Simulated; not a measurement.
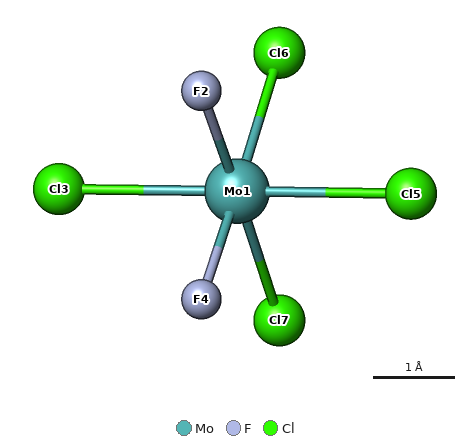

Figure 1. The starting structure (ball-and-stick view, seen at a tilt; atoms are numbered from 1 in the order of the input). Sticks mark near contacts. Bond lengths as drawn: Cl–Mo 2.30 to 2.31 Å and F–Mo 1.86 Å.

Molecular dynamics, with input and output: MoCl$_{4}$F$_{2}$ (part 1 of 3)

System: MoCl$_{4}$F$_{2}$.
Method: RKS PBE/def2-SVP.

It belongs to a series of runs on one base structure; here: dynamics from the start. Figures and captions count atoms from 1; the log counts them from 0 in places.

## The input
```yaml
crystal:
  periodic: [false, false, false]
  atoms:
    - { symbol: Mo, position_ang: [0.0, -0.043637, -0.043637] }
    - { symbol: F, position_ang: [0.0, -0.006523, 1.820296] }
    - { symbol: Cl, position_ang: [2.308747, 0.012667, 0.012667] }
    - { symbol: F, position_ang: [0.0, 1.820296, -0.006523] }
    - { symbol: Cl, position_ang: [-2.308747, 0.012667, 0.012667] }
    - { symbol: Cl, position_ang: [0.0, -2.340582, 0.005113] }
    - { symbol: Cl, position_ang: [0.0, 0.005113, -2.340582] }
basis:
  gaussian: { orbitals: def2-SVP }
hamiltonian:
  xc: pbe
md:
  timestep: 2.0
  n_steps: 250
  ensemble: nvt_langevin
  temperature: 700.0
  initial_velocities: maxwell_boltzmann
  seed: 419654
  friction: 0.01
```

Hardware: 4 threads of Arm Neoverse V2, 24 GiB of memory available, shared host.

Launched with:
```bash
dft run input.yaml --threads 4 --pin off --max-ram 5120MiB --backend cpu --events-out ev --progress --plain --runs-dir out
```

## Output
```
Engine: dft, aarch64-unknown-linux-gnu
Functional definition: PBE
  parameter kappa = 0.804
  parameter beta = 0.06672455060314922
  exchange = pbe_x(kappa = kappa, mu = beta*pi^2/3)
  correlation = pbe_c(beta = beta)
1379 factors; their error is unknown
mean field evaluation 1: about -57335.4199 eV, gradient 5.8e1 eV
mean field evaluation 2: about -56992.5339 eV, gradient 3.7e2 eV
mean field evaluation 4: about -57334.8634 eV, gradient 5.3e1 eV
mean field evaluation 8: about -57341.9004 eV, gradient 5.2e-2 eV
mean field -57341.82226084 eV, -2107.2731004029 hartree, gradient 2.4e-5 eV, S^2 0.000000; 0 other end points of the search recorded, 0 dependent functions left out
the calculation of the forces begins
reference -57341.82233421 eV, -2107.2731030990 hartree; 50, 50 occupied and 81, 81 virtual orbitals, 1379 factors
md step     0: t =     0.00 fs  T =   600.0 K  F+E_penalty+E_count = -57341.82226084 eV  E_kin = 0.542892 eV  (56 SCF iters)
these checks for a lower state are left out or cut short: starts, cluster_reference, orbital_swaps, neighbouring_geometries, increment
1379 factors; their error is unknown
mean field evaluation 16: about -57341.8981 eV, gradient 1.8e-2 eV
mean field -57341.81985986 eV, -2107.2730121685 hartree, gradient 2.0e-5 eV, S^2 0.000000; 0 other end points of the search recorded, 0 dependent functions left out
the calculation of the forces begins
reference -57341.81993323 eV, -2107.2730148645 hartree; 50, 50 occupied and 81, 81 virtual orbitals, 1379 factors
md step     1: t =     2.00 fs  T =   692.4 K  F+E_penalty+E_count = -57341.81985986 eV  E_kin = 0.626516 eV  (33 SCF iters)
[... from here on the SCF iterations and repeated set-up lines of each step are left out, up to the last step ...]
md step     2: t =     4.00 fs  T =   535.6 K  F+E_penalty+E_count = -57341.81319759 eV  E_kin = 0.484609 eV  (33 SCF iters)
md step     3: t =     6.00 fs  T =   497.9 K  F+E_penalty+E_count = -57341.80393529 eV  E_kin = 0.450489 eV  (33 SCF iters)
md step     4: t =     8.00 fs  T =   520.6 K  F+E_penalty+E_count = -57341.79187816 eV  E_kin = 0.471029 eV  (33 SCF iters)
md step     5: t =    10.00 fs  T =   494.4 K  F+E_penalty+E_count = -57341.77754769 eV  E_kin = 0.447355 eV  (33 SCF iters)
md step     6: t =    12.00 fs  T =   630.5 K  F+E_penalty+E_count = -57341.76088537 eV  E_kin = 0.570504 eV  (33 SCF iters)
md step     7: t =    14.00 fs  T =   652.3 K  F+E_penalty+E_count = -57341.74004820 eV  E_kin = 0.590205 eV  (33 SCF iters)
md step     8: t =    16.00 fs  T =   714.9 K  F+E_penalty+E_count = -57341.71659200 eV  E_kin = 0.646874 eV  (33 SCF iters)
md step     9: t =    18.00 fs  T =   796.6 K  F+E_penalty+E_count = -57341.68978228 eV  E_kin = 0.720796 eV  (33 SCF iters)
md step    10: t =    20.00 fs  T =   751.2 K  F+E_penalty+E_count = -57341.65926384 eV  E_kin = 0.679699 eV  (33 SCF iters)
md step    11: t =    22.00 fs  T =   634.6 K  F+E_penalty+E_count = -57341.63114213 eV  E_kin = 0.574243 eV  (33 SCF iters)
md step    12: t =    24.00 fs  T =   643.2 K  F+E_penalty+E_count = -57341.60340890 eV  E_kin = 0.581959 eV  (33 SCF iters)
md step    13: t =    26.00 fs  T =   634.5 K  F+E_penalty+E_count = -57341.57181231 eV  E_kin = 0.574141 eV  (33 SCF iters)
md step    14: t =    28.00 fs  T =   650.7 K  F+E_penalty+E_count = -57341.54154296 eV  E_kin = 0.588759 eV  (33 SCF iters)
md step    15: t =    30.00 fs  T =   691.1 K  F+E_penalty+E_count = -57341.51353204 eV  E_kin = 0.625285 eV  (33 SCF iters)
md step    16: t =    32.00 fs  T =   726.6 K  F+E_penalty+E_count = -57341.48832795 eV  E_kin = 0.657430 eV  (33 SCF iters)
md step    17: t =    34.00 fs  T =   668.1 K  F+E_penalty+E_count = -57341.47400654 eV  E_kin = 0.604549 eV  (33 SCF iters)
md step    18: t =    36.00 fs  T =   647.3 K  F+E_penalty+E_count = -57341.47013628 eV  E_kin = 0.585717 eV  (33 SCF iters)
md step    19: t =    38.00 fs  T =   637.2 K  F+E_penalty+E_count = -57341.47071544 eV  E_kin = 0.576539 eV  (34 SCF iters)
md step    20: t =    40.00 fs  T =   676.4 K  F+E_penalty+E_count = -57341.47277063 eV  E_kin = 0.612061 eV  (33 SCF iters)
md step    21: t =    42.00 fs  T =   743.5 K  F+E_penalty+E_count = -57341.47176219 eV  E_kin = 0.672719 eV  (35 SCF iters)
md step    22: t =    44.00 fs  T =   761.7 K  F+E_penalty+E_count = -57341.46762979 eV  E_kin = 0.689165 eV  (34 SCF iters)
md step    23: t =    46.00 fs  T =   744.5 K  F+E_penalty+E_count = -57341.46097450 eV  E_kin = 0.673652 eV  (34 SCF iters)
md step    24: t =    48.00 fs  T =   726.8 K  F+E_penalty+E_count = -57341.44930466 eV  E_kin = 0.657614 eV  (35 SCF iters)
md step    25: t =    50.00 fs  T =   743.2 K  F+E_penalty+E_count = -57341.43293933 eV  E_kin = 0.672425 eV  (35 SCF iters)
md step    26: t =    52.00 fs  T =   693.5 K  F+E_penalty+E_count = -57341.41892011 eV  E_kin = 0.627472 eV  (34 SCF iters)
md step    27: t =    54.00 fs  T =   689.7 K  F+E_penalty+E_count = -57341.40895611 eV  E_kin = 0.624011 eV  (34 SCF iters)
md step    28: t =    56.00 fs  T =   672.2 K  F+E_penalty+E_count = -57341.40562258 eV  E_kin = 0.608230 eV  (34 SCF iters)
md step    29: t =    58.00 fs  T =   671.6 K  F+E_penalty+E_count = -57341.41181606 eV  E_kin = 0.607705 eV  (34 SCF iters)
md step    30: t =    60.00 fs  T =   691.6 K  F+E_penalty+E_count = -57341.42147063 eV  E_kin = 0.625790 eV  (35 SCF iters)
md step    31: t =    62.00 fs  T =   623.4 K  F+E_penalty+E_count = -57341.42597567 eV  E_kin = 0.564055 eV  (34 SCF iters)
md step    32: t =    64.00 fs  T =   624.3 K  F+E_penalty+E_count = -57341.42561276 eV  E_kin = 0.564839 eV  (29 SCF iters)
md step    33: t =    66.00 fs  T =   632.3 K  F+E_penalty+E_count = -57341.42561813 eV  E_kin = 0.572106 eV  (34 SCF iters)
md step    34: t =    68.00 fs  T =   576.7 K  F+E_penalty+E_count = -57341.42614445 eV  E_kin = 0.521825 eV  (35 SCF iters)
md step    35: t =    70.00 fs  T =   607.0 K  F+E_penalty+E_count = -57341.42538914 eV  E_kin = 0.549256 eV  (35 SCF iters)
md step    36: t =    72.00 fs  T =   681.3 K  F+E_penalty+E_count = -57341.42362156 eV  E_kin = 0.616476 eV  (35 SCF iters)
md step    37: t =    74.00 fs  T =   702.1 K  F+E_penalty+E_count = -57341.41471787 eV  E_kin = 0.635276 eV  (34 SCF iters)
md step    38: t =    76.00 fs  T =   674.5 K  F+E_penalty+E_count = -57341.39416446 eV  E_kin = 0.610339 eV  (34 SCF iters)
md step    39: t =    78.00 fs  T =   700.5 K  F+E_penalty+E_count = -57341.36164736 eV  E_kin = 0.633841 eV  (34 SCF iters)
md step    40: t =    80.00 fs  T =   660.3 K  F+E_penalty+E_count = -57341.31456350 eV  E_kin = 0.597416 eV  (34 SCF iters)
md step    41: t =    82.00 fs  T =   699.4 K  F+E_penalty+E_count = -57341.25633368 eV  E_kin = 0.632805 eV  (34 SCF iters)
md step    42: t =    84.00 fs  T =   715.2 K  F+E_penalty+E_count = -57341.18842814 eV  E_kin = 0.647118 eV  (34 SCF iters)
md step    43: t =    86.00 fs  T =   546.3 K  F+E_penalty+E_count = -57341.12391899 eV  E_kin = 0.494282 eV  (34 SCF iters)
md step    44: t =    88.00 fs  T =   533.7 K  F+E_penalty+E_count = -57341.07891844 eV  E_kin = 0.482885 eV  (34 SCF iters)
md step    45: t =    90.00 fs  T =   567.5 K  F+E_penalty+E_count = -57341.06197173 eV  E_kin = 0.513466 eV  (35 SCF iters)
md step    46: t =    92.00 fs  T =   642.2 K  F+E_penalty+E_count = -57341.06992200 eV  E_kin = 0.581112 eV  (35 SCF iters)
md step    47: t =    94.00 fs  T =   714.8 K  F+E_penalty+E_count = -57341.09681034 eV  E_kin = 0.646728 eV  (35 SCF iters)
md step    48: t =    96.00 fs  T =   735.8 K  F+E_penalty+E_count = -57341.13521405 eV  E_kin = 0.665794 eV  (35 SCF iters)
md step    49: t =    98.00 fs  T =   818.0 K  F+E_penalty+E_count = -57341.17929899 eV  E_kin = 0.740169 eV  (23 SCF iters)
md step    50: t =   100.00 fs  T =   875.0 K  F+E_penalty+E_count = -57341.22659287 eV  E_kin = 0.791709 eV  (35 SCF iters)
md step    51: t =   102.00 fs  T =   948.6 K  F+E_penalty+E_count = -57341.27405055 eV  E_kin = 0.858337 eV  (36 SCF iters)
md step    52: t =   104.00 fs  T =   912.5 K  F+E_penalty+E_count = -57341.31169506 eV  E_kin = 0.825607 eV  (36 SCF iters)
md step    53: t =   106.00 fs  T =   910.0 K  F+E_penalty+E_count = -57341.33980747 eV  E_kin = 0.823412 eV  (36 SCF iters)
md step    54: t =   108.00 fs  T =   907.1 K  F+E_penalty+E_count = -57341.36531628 eV  E_kin = 0.820718 eV  (36 SCF iters)
md step    55: t =   110.00 fs  T =   950.9 K  F+E_penalty+E_count = -57341.39231203 eV  E_kin = 0.860358 eV  (37 SCF iters)
md step    56: t =   112.00 fs  T =   903.0 K  F+E_penalty+E_count = -57341.42205060 eV  E_kin = 0.817047 eV  (37 SCF iters)
md step    57: t =   114.00 fs  T =  1035.1 K  F+E_penalty+E_count = -57341.44924386 eV  E_kin = 0.936538 eV  (37 SCF iters)
md step    58: t =   116.00 fs  T =  1047.6 K  F+E_penalty+E_count = -57341.46875767 eV  E_kin = 0.947931 eV  (37 SCF iters)
md step    59: t =   118.00 fs  T =  1044.0 K  F+E_penalty+E_count = -57341.48418505 eV  E_kin = 0.944662 eV  (36 SCF iters)
md step    60: t =   120.00 fs  T =  1068.7 K  F+E_penalty+E_count = -57341.49686619 eV  E_kin = 0.966936 eV  (36 SCF iters)
md step    61: t =   122.00 fs  T =  1043.5 K  F+E_penalty+E_count = -57341.50235019 eV  E_kin = 0.944223 eV  (37 SCF iters)
md step    62: t =   124.00 fs  T =   959.0 K  F+E_penalty+E_count = -57341.50026895 eV  E_kin = 0.867722 eV  (58 SCF iters)
md step    63: t =   126.00 fs  T =   827.5 K  F+E_penalty+E_count = -57341.49070078 eV  E_kin = 0.748758 eV  (35 SCF iters)
md step    64: t =   128.00 fs  T =   797.0 K  F+E_penalty+E_count = -57341.47651047 eV  E_kin = 0.721149 eV  (36 SCF iters)
md step    65: t =   130.00 fs  T =   725.6 K  F+E_penalty+E_count = -57341.46146312 eV  E_kin = 0.656544 eV  (36 SCF iters)
md step    66: t =   132.00 fs  T =   750.1 K  F+E_penalty+E_count = -57341.44470996 eV  E_kin = 0.678677 eV  (36 SCF iters)
md step    67: t =   134.00 fs  T =   686.0 K  F+E_penalty+E_count = -57341.43248634 eV  E_kin = 0.620746 eV  (36 SCF iters)
md step    68: t =   136.00 fs  T =   600.8 K  F+E_penalty+E_count = -57341.43082963 eV  E_kin = 0.543574 eV  (36 SCF iters)
md step    69: t =   138.00 fs  T =   647.5 K  F+E_penalty+E_count = -57341.43852099 eV  E_kin = 0.585889 eV  (35 SCF iters)
md step    70: t =   140.00 fs  T =   675.8 K  F+E_penalty+E_count = -57341.45284447 eV  E_kin = 0.611502 eV  (35 SCF iters)
md step    71: t =   142.00 fs  T =   717.5 K  F+E_penalty+E_count = -57341.47099922 eV  E_kin = 0.649225 eV  (36 SCF iters)
md step    72: t =   144.00 fs  T =   700.0 K  F+E_penalty+E_count = -57341.49114042 eV  E_kin = 0.633382 eV  (35 SCF iters)
md step    73: t =   146.00 fs  T =   648.4 K  F+E_penalty+E_count = -57341.50935756 eV  E_kin = 0.586653 eV  (36 SCF iters)
md step    74: t =   148.00 fs  T =   640.2 K  F+E_penalty+E_count = -57341.52684928 eV  E_kin = 0.579268 eV  (35 SCF iters)
md step    75: t =   150.00 fs  T =   737.4 K  F+E_penalty+E_count = -57341.55291262 eV  E_kin = 0.667183 eV  (35 SCF iters)
md step    76: t =   152.00 fs  T =   844.3 K  F+E_penalty+E_count = -57341.58393651 eV  E_kin = 0.763977 eV  (34 SCF iters)
md step    77: t =   154.00 fs  T =   978.2 K  F+E_penalty+E_count = -57341.61016117 eV  E_kin = 0.885095 eV  (34 SCF iters)
md step    78: t =   156.00 fs  T =  1065.7 K  F+E_penalty+E_count = -57341.62701693 eV  E_kin = 0.964273 eV  (34 SCF iters)
md step    79: t =   158.00 fs  T =   967.7 K  F+E_penalty+E_count = -57341.63171809 eV  E_kin = 0.875613 eV  (34 SCF iters)
md step    80: t =   160.00 fs  T =   866.3 K  F+E_penalty+E_count = -57341.62730714 eV  E_kin = 0.783889 eV  (33 SCF iters)
md step    81: t =   162.00 fs  T =   841.0 K  F+E_penalty+E_count = -57341.61671991 eV  E_kin = 0.760951 eV  (34 SCF iters)
md step    82: t =   164.00 fs  T =   810.3 K  F+E_penalty+E_count = -57341.59959925 eV  E_kin = 0.733169 eV  (33 SCF iters)
md step    83: t =   166.00 fs  T =   709.2 K  F+E_penalty+E_count = -57341.57704411 eV  E_kin = 0.641738 eV  (33 SCF iters)
md step    84: t =   168.00 fs  T =   682.2 K  F+E_penalty+E_count = -57341.54768292 eV  E_kin = 0.617284 eV  (33 SCF iters)
md step    85: t =   170.00 fs  T =   629.8 K  F+E_penalty+E_count = -57341.51339710 eV  E_kin = 0.569898 eV  (34 SCF iters)
md step    86: t =   172.00 fs  T =   570.6 K  F+E_penalty+E_count = -57341.48306440 eV  E_kin = 0.516267 eV  (33 SCF iters)
md step    87: t =   174.00 fs  T =   526.7 K  F+E_penalty+E_count = -57341.46423929 eV  E_kin = 0.476599 eV  (34 SCF iters)
md step    88: t =   176.00 fs  T =   541.3 K  F+E_penalty+E_count = -57341.45645355 eV  E_kin = 0.489778 eV  (33 SCF iters)
md step    89: t =   178.00 fs  T =   556.4 K  F+E_penalty+E_count = -57341.45427361 eV  E_kin = 0.503449 eV  (34 SCF iters)
md step    90: t =   180.00 fs  T =   593.5 K  F+E_penalty+E_count = -57341.45915853 eV  E_kin = 0.537047 eV  (34 SCF iters)
md step    91: t =   182.00 fs  T =   499.4 K  F+E_penalty+E_count = -57341.47229911 eV  E_kin = 0.451888 eV  (33 SCF iters)
md step    92: t =   184.00 fs  T =   605.3 K  F+E_penalty+E_count = -57341.48968652 eV  E_kin = 0.547719 eV  (33 SCF iters)
md step    93: t =   186.00 fs  T =   597.0 K  F+E_penalty+E_count = -57341.49995209 eV  E_kin = 0.540201 eV  (33 SCF iters)
md step    94: t =   188.00 fs  T =   527.4 K  F+E_penalty+E_count = -57341.50513911 eV  E_kin = 0.477168 eV  (34 SCF iters)
md step    95: t =   190.00 fs  T =   431.4 K  F+E_penalty+E_count = -57341.50839222 eV  E_kin = 0.390300 eV  (33 SCF iters)
md step    96: t =   192.00 fs  T =   520.9 K  F+E_penalty+E_count = -57341.50909904 eV  E_kin = 0.471282 eV  (45 SCF iters)
md step    97: t =   194.00 fs  T =   521.3 K  F+E_penalty+E_count = -57341.50952212 eV  E_kin = 0.471726 eV  (33 SCF iters)
md step    98: t =   196.00 fs  T =   478.7 K  F+E_penalty+E_count = -57341.51647303 eV  E_kin = 0.433141 eV  (34 SCF iters)
md step    99: t =   198.00 fs  T =   540.6 K  F+E_penalty+E_count = -57341.52996213 eV  E_kin = 0.489161 eV  (33 SCF iters)
md step   100: t =   200.00 fs  T =   671.6 K  F+E_penalty+E_count = -57341.54527526 eV  E_kin = 0.607657 eV  (33 SCF iters)
md step   101: t =   202.00 fs  T =   725.0 K  F+E_penalty+E_count = -57341.56048823 eV  E_kin = 0.656006 eV  (33 SCF iters)
md step   102: t =   204.00 fs  T =   774.9 K  F+E_penalty+E_count = -57341.57192376 eV  E_kin = 0.701114 eV  (33 SCF iters)
md step   103: t =   206.00 fs  T =   828.2 K  F+E_penalty+E_count = -57341.57539046 eV  E_kin = 0.749415 eV  (35 SCF iters)
md step   104: t =   208.00 fs  T =   748.2 K  F+E_penalty+E_count = -57341.56438663 eV  E_kin = 0.676982 eV  (35 SCF iters)
md step   105: t =   210.00 fs  T =   838.3 K  F+E_penalty+E_count = -57341.53772419 eV  E_kin = 0.758496 eV  (36 SCF iters)
md step   106: t =   212.00 fs  T =   715.6 K  F+E_penalty+E_count = -57341.50066020 eV  E_kin = 0.647466 eV  (36 SCF iters)
md step   107: t =   214.00 fs  T =   514.9 K  F+E_penalty+E_count = -57341.46705468 eV  E_kin = 0.465893 eV  (35 SCF iters)
md step   108: t =   216.00 fs  T =   486.6 K  F+E_penalty+E_count = -57341.44389143 eV  E_kin = 0.440301 eV  (33 SCF iters)
md step   109: t =   218.00 fs  T =   477.3 K  F+E_penalty+E_count = -57341.42531531 eV  E_kin = 0.431840 eV  (34 SCF iters)
md step   110: t =   220.00 fs  T =   428.8 K  F+E_penalty+E_count = -57341.41162698 eV  E_kin = 0.387989 eV  (34 SCF iters)
md step   111: t =   222.00 fs  T =   435.7 K  F+E_penalty+E_count = -57341.41239676 eV  E_kin = 0.394210 eV  (35 SCF iters)
md step   112: t =   224.00 fs  T =   479.6 K  F+E_penalty+E_count = -57341.42891408 eV  E_kin = 0.433937 eV  (35 SCF iters)
```

Cost: the PBE/def2-SVP dynamics run behind this (7 atoms in its input) took 6.9 min of wall time on 4 threads of Arm Neoverse V2. The machine was shared, and the program was a development build.
